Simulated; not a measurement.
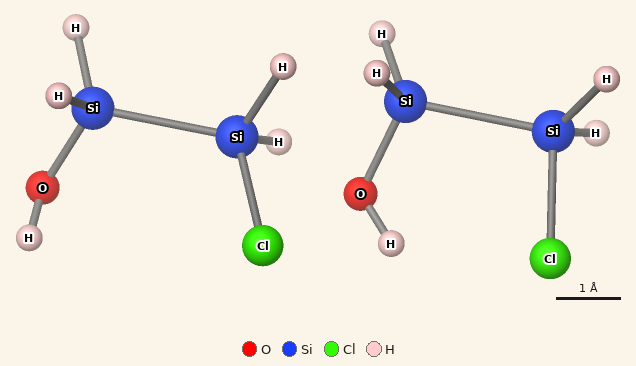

Two geometries of Si$_{2}$H$_{5}$OCl (coarse preliminary run), drawn at one scale. One is the start of a relaxation, the other its converged end. Style: ball-and-stick. Shown face on.

Level of theory: RKS PBE-D4/def2-SVP. Set-up: force threshold 0.03 eV/Å; at most 200 steps.

**Which one is relaxed?**

The right one is the relaxed one. The start comes from a force field. Over 12 accepted moves (13 points after the start) the energy falls by 27.0 kJ/mol. Largest force component: 1.7 eV/Å at the start, 0.0066 eV/Å at the end. The line search rejected the trial step at point 8 of the run, counted from 0. The largest move after the best rigid fit is that of an H atom, 0.70 Å. By element the largest moves are H 0.70 Å, Cl 0.58 Å, O 0.23 Å, Si 0.14 Å. Near-neighbour distances that change, for instance: Cl–Si 2.018 → 2.116 Å, O–Si 1.620 → 1.685 Å, Si–Si 2.301 → 2.360 Å, H–Si 1.548 → 1.504 Å. Bond angles that change, for instance: Si–Si–Cl 112.3° → 100.1°, Si–O–H 121.0° → 111.8°, Si–Si–H 110.0° → 117.3°. Among other motions, groups turn about O–Si by about 45°. The run took roughly 29 core-seconds on a shared host.
